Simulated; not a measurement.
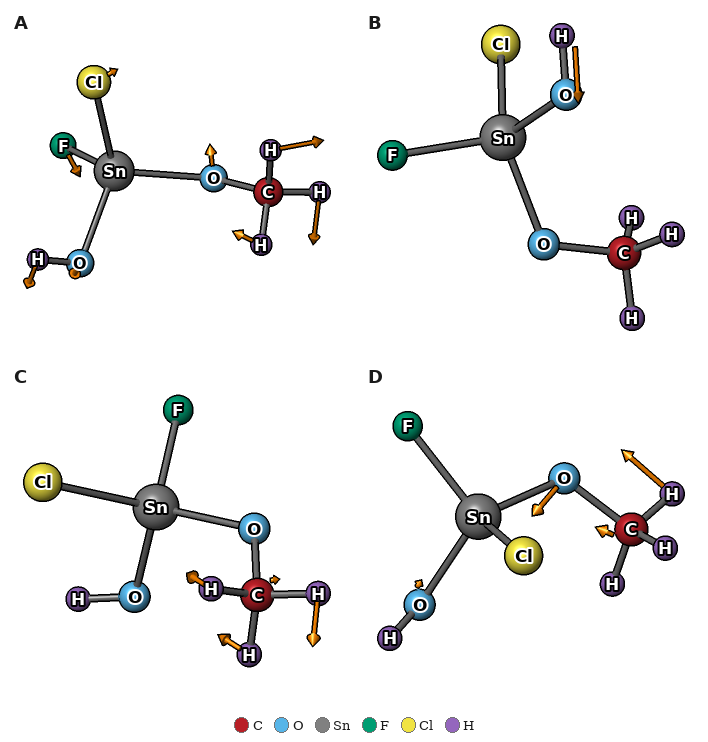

4 normal modes of one molecule or complex, as arrows. Harmonic vibrations computed with RKS PBE0-D4/def2-TZVP, core potentials on Sn at a stationary point of the same level.

Question: Match the panels to the wavenumbers 150 cm⁻¹, 595 cm⁻¹, 1192 cm⁻¹, 3878 cm⁻¹.

Answer: A: 150 cm⁻¹
B: 3878 cm⁻¹, O–H stretching
C: 1192 cm⁻¹, H–C–O bending
D: 595 cm⁻¹, Sn–O stretching

Time and hardware: the PBE0-D4/def2-TZVP vibrational analysis behind this (10 atoms in its input) took 59 s on one NVIDIA H100 GPU, with 2 threads of AMD EPYC 7R13. The host and GPU were shared, and the program was a development build.
